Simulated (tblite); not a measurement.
# Geometry relaxation of C5H12BClO

- system: C5H12BClO, SMILES CCCOCB(C)Cl
- method: GFN2-xTB geometry optimisation, gas phase (tblite 0.8.0)

It belongs to a series of runs on one base structure; here: H on B replaced by Cl.

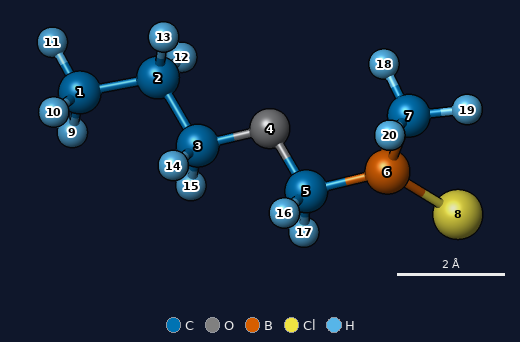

Figure 1. The starting structure (ball-and-stick view, seen at a tilt; atoms are numbered from 1 in the order of the input).

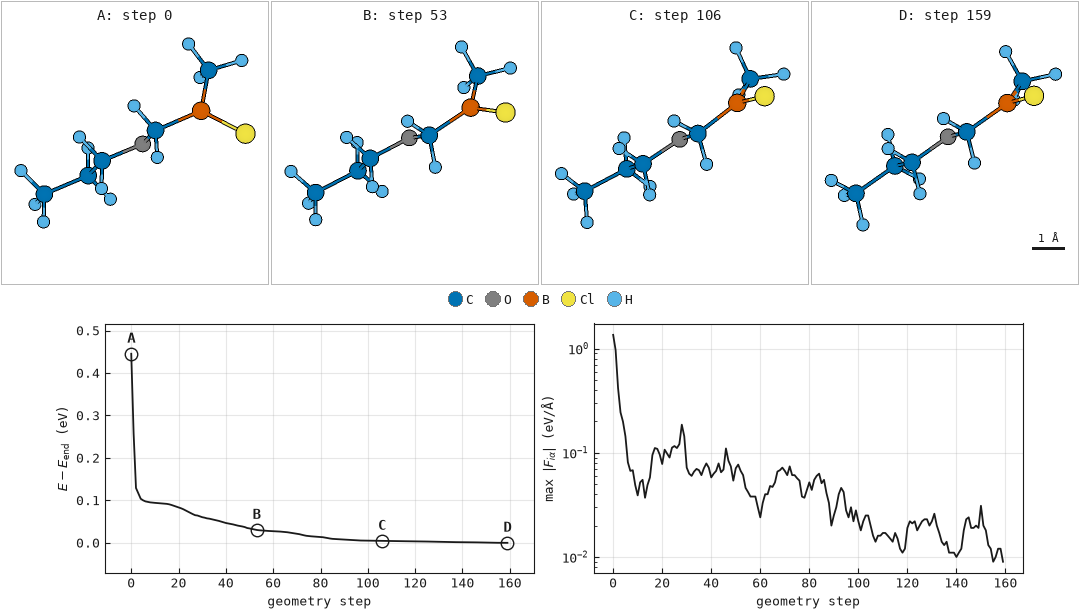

Figure 2. Frames of the relaxation (ball-and-stick view, seen at an oblique angle) above the curves, on which the letters mark them (steps are counted from 0).

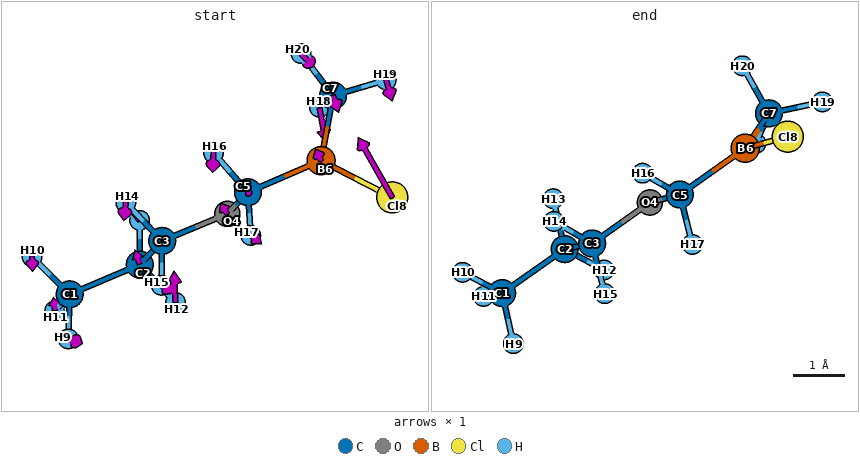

Figure 3. Before (left) and after (right) the relaxation, at one scale (ball-and-stick view, seen at an oblique angle). The pink arrows give the displacements, at true length. The energy falls by 0.445 eV in 159 geometry steps. Largest force component: 1.4 eV/Å at the start, 0.009 eV/Å at the end. Cl8 moves most after the best rigid fit: 1.57 Å. By element the largest moves are Cl 1.57 Å, H 0.81 Å, C 0.44 Å, B 0.33 Å, O 0.30 Å. Distances before and after: B6–Cl8 1.844 → 1.707 Å, C1–H10 1.117 → 1.088 Å, C1–H9 1.112 → 1.088 Å, B6–C7 1.595 → 1.572 Å. Among the angles that change: H16–C5–H17 110.2° → 104.9°, C3–O4–C5 108.3° → 113.3°, O4–C5–B6 108.2° → 112.3°. (Atoms are counted from 1 in the order of the input.)

The input that produced these results follows, with the program's output.

## Input file
```
{"job": {"kind": "relax", "xc": "GFN2-xTB", "basis": "xTB"}, "charge": 0, "multiplicity": 1}
C     -3.360600     0.675800     0.285500
C     -1.919500     0.860900    -0.149700
C     -1.025900    -0.276100     0.398700
O      0.293800    -0.049900    -0.035800
C      1.114900    -1.097700     0.466300
B      2.608300    -0.827400    -0.006000
C      3.372900     0.488500     0.471200
Cl     3.487200    -2.046300    -1.074200
H     -3.767500    -0.282100    -0.105600
H     -3.454500     0.682800     1.398700
H     -3.982400     1.511700    -0.119900
H     -1.864200     0.869200    -1.248500
H     -1.544900     1.831700     0.253500
H     -1.091700    -0.274600     1.505600
H     -1.422400    -1.232700     0.002000
H      1.102700    -1.128100     1.583700
H      0.796500    -2.076600     0.052400
H      2.825500     1.376600     0.115200
H      4.403000     0.500600     0.072000
H      3.423700     0.504600     1.589500
```

The first line tells a small driver script what to run in tblite; the rest is the geometry in Å.

Run as:
```bash
OMP_NUM_THREADS=1 python <driver script> task.json out
```

## Log
```
step      E/eV     max force
  0    -725.94129    1.892
  1    -726.12912    1.500
  2    -726.25749    0.459
  3    -726.27028    0.314
  4    -726.28281    0.202
  5    -726.28651    0.151
  6    -726.28904    0.090
  7    -726.29021    0.073
  8    -726.29135    0.071
  9    -726.29201    0.059
 10    -726.29248    0.044
 11    -726.29291    0.056
 12    -726.29338    0.059
 13    -726.29380    0.047
 14    -726.29423    0.060
 15    -726.29484    0.074
 16    -726.29586    0.100
 17    -726.29746    0.119
 18    -726.29941    0.113
 19    -726.30130    0.110
 20    -726.30315    0.100
 21    -726.30515    0.122
 22    -726.30751    0.122
 23    -726.31030    0.108
 24    -726.31324    0.140
 25    -726.31615    0.156
 26    -726.31899    0.141
 27    -726.32153    0.130
 28    -726.32231    0.195
 29    -726.32423    0.159
 30    -726.32624    0.081
 31    -726.32739    0.073
 32    -726.32899    0.070
 33    -726.32975    0.076
 34    -726.33107    0.071
 35    -726.33233    0.074
 36    -726.33371    0.070
 37    -726.33496    0.084
 38    -726.33662    0.087
 39    -726.33842    0.094
 40    -726.33992    0.099
 41    -726.34096    0.087
 42    -726.34194    0.070
 43    -726.34320    0.083
 44    -726.34470    0.088
 45    -726.34605    0.086
 46    -726.34706    0.113
 47    -726.34817    0.088
 48    -726.34952    0.078
 49    -726.35174    0.075
 50    -726.35272    0.082
 51    -726.35398    0.086
 52    -726.35508    0.075
 53    -726.35627    0.074
 54    -726.35700    0.056
 55    -726.35746    0.048
 56    -726.35785    0.048
 57    -726.35827    0.046
 58    -726.35865    0.051
 59    -726.35891    0.035
 60    -726.35911    0.029
 61    -726.35935    0.039
 62    -726.35970    0.048
 63    -726.36014    0.046
 64    -726.36060    0.055
 65    -726.36109    0.052
 66    -726.36171    0.054
 67    -726.36252    0.075
 68    -726.36348    0.076
 69    -726.36439    0.077
 70    -726.36526    0.070
 71    -726.36616    0.066
 72    -726.36756    0.091
 73    -726.36889    0.079
 74    -726.37004    0.076
 75    -726.37073    0.060
 76    -726.37127    0.062
 77    -726.37170    0.039
 78    -726.37219    0.044
 79    -726.37249    0.052
 80    -726.37288    0.062
 81    -726.37342    0.056
 82    -726.37428    0.062
 83    -726.37538    0.064
 84    -726.37646    0.064
 85    -726.37724    0.058
 86    -726.37768    0.071
 87    -726.37795    0.049
 88    -726.37829    0.040
 89    -726.37855    0.026
 90    -726.37888    0.027
 91    -726.37929    0.036
 92    -726.37978    0.044
 93    -726.38013    0.048
 94    -726.38053    0.043
 95    -726.38081    0.032
 96    -726.38105    0.026
 97    -726.38120    0.033
 98    -726.38130    0.023
 99    -726.38139    0.028
100    -726.38151    0.022
101    -726.38163    0.023
102    -726.38177    0.027
103    -726.38191    0.028
104    -726.38205    0.026
105    -726.38217    0.024
106    -726.38226    0.020
107    -726.38233    0.016
108    -726.38238    0.017
109    -726.38242    0.017
110    -726.38248    0.019
111    -726.38255    0.017
112    -726.38262    0.018
113    -726.38268    0.018
114    -726.38274    0.016
115    -726.38280    0.018
116    -726.38286    0.016
117    -726.38291    0.013
118    -726.38295    0.015
119    -726.38298    0.014
120    -726.38304    0.019
121    -726.38312    0.023
122    -726.38323    0.025
123    -726.38334    0.028
124    -726.38346    0.026
125    -726.38357    0.025
126    -726.38371    0.025
127    -726.38386    0.024
128    -726.38401    0.026
129    -726.38417    0.028
130    -726.38435    0.029
131    -726.38453    0.026
132    -726.38468    0.023
133    -726.38478    0.024
134    -726.38486    0.021
135    -726.38492    0.014
136    -726.38497    0.016
137    -726.38501    0.014
138    -726.38505    0.013
139    -726.38508    0.013
140    -726.38511    0.013
141    -726.38514    0.012
142    -726.38518    0.014
143    -726.38525    0.019
144    -726.38534    0.025
145    -726.38545    0.027
146    -726.38557    0.024
147    -726.38570    0.023
148    -726.38584    0.024
149    -726.38598    0.026
150    -726.38611    0.033
151    -726.38622    0.023
152    -726.38633    0.020
153    -726.38644    0.020
154    -726.38649    0.016
155    -726.38654    0.013
156    -726.38656    0.013
157    -726.38659    0.013
158    -726.38661    0.012
159    -726.38663    0.010
```

## Trajectory as extended XYZ (Å, eV, eV/Å), 5 of the 160 frames kept, from step=0 to step=159
```
20
Properties=species:S:1:pos:R:3:forces:R:3 step=0 energy=-725.94129
C    -3.3606    0.6758    0.2855   -0.8740   0.1230   0.1570
C    -1.9195    0.8609   -0.1497    0.3650   0.2460   0.3610
C    -1.0259   -0.2761    0.3987   -0.8210   0.8180  -0.4790
O     0.2938   -0.0499   -0.0358   -0.2200  -0.7120   0.7010
C     1.1149   -1.0977    0.4663    0.8160  -0.3070  -0.4690
B     2.6083   -0.8274   -0.0060    1.3540  -0.3430  -0.6190
C     3.3729    0.4885    0.4712    0.2110  -0.6080  -0.0190
Cl    3.4872   -2.0463   -1.0742   -0.9460   1.2050   1.1100
H    -3.7675   -0.2821   -0.1056    0.2210   0.6420   0.3310
H    -3.4545    0.6828    1.3987    0.0660  -0.0530  -0.9040
H    -3.9824    1.5117   -0.1199    0.4250  -0.7120   0.3640
H    -1.8642    0.8692   -1.2485    0.1200   0.0700   0.3830
H    -1.5449    1.8317    0.2535   -0.1300  -0.6330  -0.4300
H    -1.0917   -0.2746    1.5056    0.1040  -0.1340  -0.2800
H    -1.4224   -1.2327    0.0020    0.2440   0.1080   0.2260
H     1.1027   -1.1281    1.5837   -0.3120  -0.0820  -0.5210
H     0.7965   -2.0766    0.0524   -0.3560   0.2610   0.4200
H     2.8255    1.3766    0.1152    0.3250  -0.3520   0.3500
H     4.4030    0.5006    0.0720   -0.5170   0.2640   0.3120
H     3.4237    0.5046    1.5895   -0.0770   0.1970  -0.9950
20
Properties=species:S:1:pos:R:3:forces:R:3 step=40 energy=-726.33992
C    -3.3472    0.7545    0.2560   -0.0170  -0.0050   0.0130
C    -1.8619    0.8532   -0.0575    0.0340   0.0150  -0.0030
C    -1.0519   -0.2939    0.5377    0.0470   0.0320  -0.0250
O     0.3153   -0.0297    0.2944    0.0580  -0.0550  -0.0580
C     1.1368   -1.1823    0.3423    0.0130  -0.0520  -0.0010
B     2.6787   -0.8690    0.0685    0.0130   0.0320   0.0230
C     3.2839    0.5568    0.3307   -0.0010   0.0130   0.0070
Cl    3.6692   -2.1549   -0.4537   -0.0230  -0.0250   0.0260
H    -3.7680   -0.1688   -0.1377    0.0300   0.0010   0.0070
H    -3.5124    0.7749    1.3315   -0.0200   0.0150  -0.0260
H    -3.8761    1.5904   -0.1971   -0.0070  -0.0260   0.0530
H    -1.7086    0.8487   -1.1374    0.0060   0.0320  -0.0220
H    -1.4530    1.7871    0.3312   -0.0290   0.0040   0.0080
H    -1.2320   -0.3800    1.6209   -0.0100  -0.0030   0.0050
H    -1.3423   -1.2459    0.0686   -0.0290   0.0090  -0.0060
H     1.0548   -1.6472    1.3424   -0.0060  -0.0330   0.0140
H     0.7477   -1.9355   -0.3635   -0.0120  -0.0130   0.0060
H     2.5802    1.3262    0.0230    0.0320   0.0450   0.0280
H     4.2444    0.7329   -0.1483   -0.0390  -0.0080  -0.0210
H     3.4372    0.6932    1.4026   -0.0400   0.0220  -0.0280
20
Properties=species:S:1:pos:R:3:forces:R:3 step=80 energy=-726.37288
C    -3.3299    0.7647    0.3104   -0.0200  -0.0110   0.0110
C    -1.8439    0.9113    0.0114   -0.0140  -0.0040  -0.0060
C    -1.0465   -0.3303    0.3940    0.0080  -0.0030   0.0040
O     0.3117   -0.1000    0.0888    0.0220   0.0050   0.0310
C     1.1376   -1.2277    0.3126   -0.0090  -0.0200   0.0180
B     2.6927   -0.8896    0.2023    0.0090  -0.0420  -0.0120
C     3.2341    0.5859    0.2372    0.0000  -0.0100   0.0130
Cl    3.7710   -2.2151    0.1349   -0.0340   0.0520   0.0040
H    -3.7457   -0.0985   -0.2051    0.0150   0.0060  -0.0160
H    -3.5015    0.6379    1.3770    0.0270  -0.0100   0.0080
H    -3.8662    1.6522   -0.0177    0.0080  -0.0190   0.0050
H    -1.6942    1.0929   -1.0535    0.0060   0.0300  -0.0060
H    -1.4366    1.7622    0.5591    0.0140   0.0060  -0.0250
H    -1.1578   -0.5404    1.4704   -0.0110  -0.0090   0.0140
H    -1.4168   -1.2091   -0.1582   -0.0070   0.0120  -0.0230
H     0.9430   -1.6246    1.3273    0.0100   0.0010  -0.0010
H     0.8444   -2.0428   -0.3727   -0.0060   0.0200   0.0050
H     2.5015    1.2925   -0.1413   -0.0130  -0.0060  -0.0190
H     4.1720    0.7218   -0.2956   -0.0040  -0.0080  -0.0150
H     3.4260    0.8675    1.2734   -0.0020   0.0100   0.0110
20
Properties=species:S:1:pos:R:3:forces:R:3 step=119 energy=-726.38298
C    -3.3135    0.7617    0.3297    0.0090  -0.0010  -0.0010
C    -1.8274    0.9354    0.0460    0.0060  -0.0040   0.0020
C    -1.0504   -0.3475    0.3183   -0.0010  -0.0090   0.0030
O     0.3272   -0.0884    0.1672   -0.0120   0.0030   0.0020
C     1.1375   -1.2268    0.3895    0.0020   0.0060   0.0050
B     2.6925   -0.8911    0.2937    0.0020   0.0030  -0.0050
C     3.2148    0.5845    0.1499   -0.0020   0.0040  -0.0050
Cl    3.7819   -2.1995    0.4141    0.0010   0.0030  -0.0050
H    -3.7336   -0.0241   -0.2944    0.0010   0.0020  -0.0030
H    -3.4735    0.4933    1.3717   -0.0080   0.0010  -0.0020
H    -3.8482    1.6858    0.1266    0.0010   0.0000  -0.0030
H    -1.6735    1.2255   -0.9941    0.0070   0.0000   0.0000
H    -1.4118    1.7231    0.6756   -0.0100   0.0060   0.0070
H    -1.2565   -0.7004    1.3429    0.0110  -0.0040  -0.0020
H    -1.3655   -1.1414   -0.3789   -0.0040   0.0030   0.0040
H     0.9154   -1.6447    1.3888   -0.0110  -0.0050   0.0070
H     0.8559   -2.0238   -0.3215    0.0040   0.0000  -0.0050
H     2.4675    1.2288   -0.3043   -0.0030  -0.0060  -0.0030
H     4.1444    0.6672   -0.4083    0.0040  -0.0080   0.0050
H     3.4118    0.9929    1.1419    0.0040   0.0050  -0.0010
20
Properties=species:S:1:pos:R:3:forces:R:3 step=159 energy=-726.38663
C    -3.3212    0.7455    0.2610    0.0030  -0.0020   0.0020
C    -1.8174    0.9586    0.1525    0.0020   0.0020  -0.0040
C    -1.0471   -0.3371    0.3795    0.0020   0.0010   0.0030
O     0.3322   -0.0718    0.2595    0.0000  -0.0020  -0.0050
C     1.1400   -1.2193    0.4403    0.0000   0.0010  -0.0010
B     2.6937   -0.8944    0.2951   -0.0010  -0.0030   0.0020
C     3.2158    0.5689    0.0586   -0.0030  -0.0020   0.0040
Cl    3.7794   -2.2035    0.4384    0.0010   0.0040  -0.0010
H    -3.6600    0.0241   -0.4795   -0.0010   0.0020   0.0010
H    -3.5842    0.3716    1.2481   -0.0030   0.0010   0.0010
H    -3.8487    1.6814    0.0959    0.0020  -0.0010   0.0000
H    -1.5617    1.3433   -0.8358    0.0000  -0.0030  -0.0010
H    -1.4855    1.6914    0.8894   -0.0020  -0.0070  -0.0010
H    -1.2681   -0.7395    1.3821   -0.0030  -0.0030   0.0000
H    -1.3521   -1.0958   -0.3607    0.0020   0.0090   0.0030
H     0.9333   -1.6611    1.4325    0.0030   0.0030  -0.0050
H     0.8405   -1.9972   -0.2856    0.0000   0.0030   0.0030
H     2.4977    1.1579   -0.5056    0.0010  -0.0030  -0.0010
H     4.1849    0.6170   -0.4320   -0.0010   0.0010   0.0020
H     3.3233    1.0708    1.0210    0.0000  -0.0010  -0.0040
```

## Results in brief

```tsv
quantity	value
outcome	converged
total energy	−726.3866 eV
hardware	1 CPU thread, shared host
wall time	1.9 s
peak memory	0.18 GiB
```

Hardware: one thread of Arm Neoverse N1. The machine was shared with other jobs.
